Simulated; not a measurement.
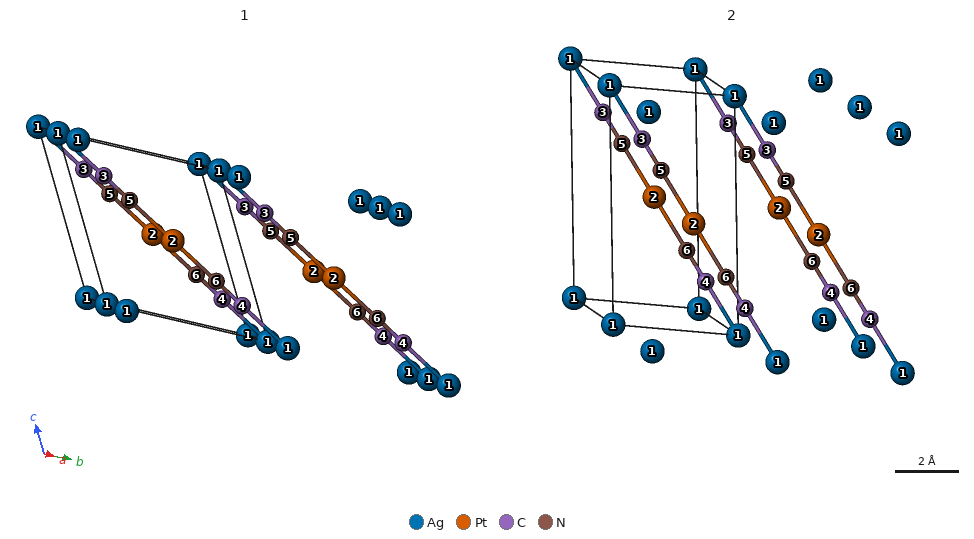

Two geometries of a crystal of AgPtC2N2 (a generated structure, set up in P-1) (coarse preliminary run), drawn at one scale. One is the start of a relaxation, the other its converged end. Style: ball-and-stick. Shown: the cell of the calculation, repeated 2 × 2 × 1 with one cell outlined, slightly off an axis.

All numbers below come from DFT PBE, scalar-relativistic, plane waves, PAW. (plane-wave cutoff 420 eV; k-point mesh 4 × 4 × 2; occupations gaussian; smearing width 0.1 eV; collinear spin; cell and atoms relaxed; force threshold 0.04 eV/Å; at most 70 steps)

**Which geometry has the lower energy?**

Structure 1 is the relaxed one. The energy falls by 1.318 eV per cell of the calculation in 27 accepted moves (31 points after the start). Largest force component: 0.77 eV/Å at the start, 0.011 eV/Å at the end. Pressure: −2.02 GPa at the start and 0.08 GPa at the end. The line search rejected the trial step at point 15 of the run. At 3 points the geometry stayed and the basis and grid were re-selected for the new cell (energy shift of 93.4 meV per cell of the calculation at most each time). The largest moves relative to the cell, 0.045 Å, are those of N5 and N6. N6 goes roughly along [−1 −1 1]. Largest moves by element: N 0.045 Å, C 0.039 Å. Pt and Ag stay in place. Cell: a 4.461 → 3.041 Å (−31.8 %), b 4.727 → 6.049 Å (+28.0 %), c 7.760 → 6.048 Å (−22.1 %), α 99.4° → 124.0°, β 93.1° → 78.1°, γ 103.9° → 106.2°. Volume −43.3 %. Near-neighbour distances that change, for instance: Pt2–N5 2.007 → 1.938 Å, Ag1–C3 2.022 → 2.036 Å, C3–N5 1.170 → 1.163 Å. The space group stays P-1 (No. 2). The program noted that the starting moments weren't kept. The run may lie on a higher electronic state than the lowest, so the end point isn't shown to be the ground-state structure.

Limits of the set-up: the k-point mesh is coarse for a cell with partly filled bands.

Timing: the PBE cell relaxation behind this (6 atoms in its input) took 2.8 min of wall time on one thread of AMD EPYC 9R45 (Zen 5), with a peak memory of 0.81 GiB. Launch command: `dft run input.yaml --threads 1 --pin off --max-ram 2560MiB --backend cpu --events-out ev --progress --plain --runs-dir out`. The host was shared, and the program was a development build.
